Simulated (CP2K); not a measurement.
# Core excitations of tetrahydrothiophene at the C K edge

Tetrahydrothiophene (C₄H₈S) as a free molecule: its C 1s excitations, computed by linear-response time-dependent DFT in CP2K (PBE with 45 % exact exchange, aug-cc-pVDZ basis) at a relaxed geometry; the core level is corrected by the GW2X method. Each line is drawn as a Gaussian of 0.4 eV full width. Dashed lines mark the ionisation thresholds.

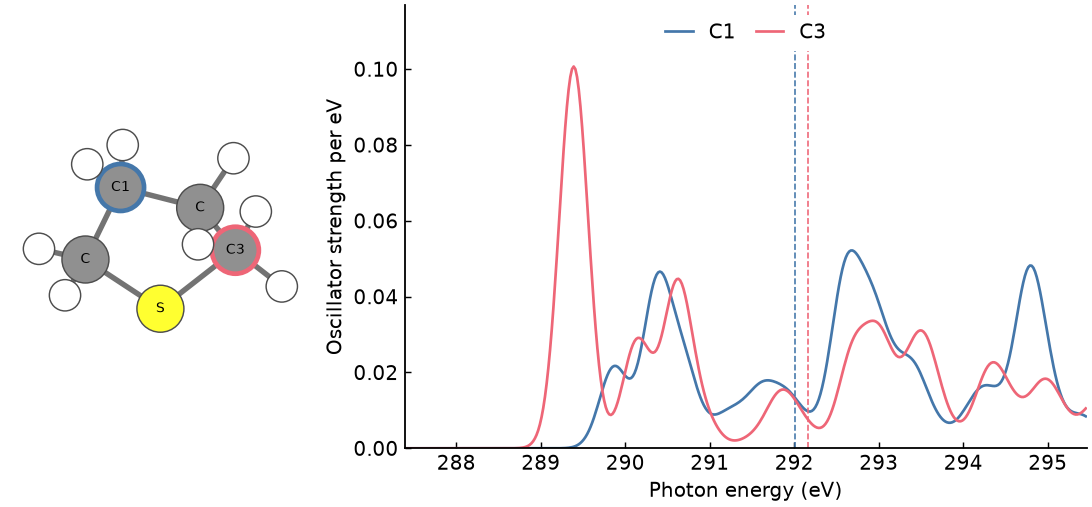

**Which C atom has its first maximum at the lowest photon energy?** C3 (bonded to C, S and two H), at 289.4 eV.

**How far apart are the first maxima of C3 and C1?** 0.5 eV.

Their ionisation energies agree to within 0.2 eV. C1 and C3 stand for several atoms each with the same bonds; the curves are for one atom. C 1s lines computed in this way lie anywhere from about right to 2.5 eV too high, depending on the molecule; vibrations are left out. Above the threshold the continuum is cut into single lines by the finite basis, so their positions mean little.

Cost of the run (CP2K, core-level spectrum, PBEh(45%), all-electron, C4H8S, 13 atoms, basis aug-cc-pVDZ): 34 s of wall time on 2 threads of Arm Neoverse V1, shared host.
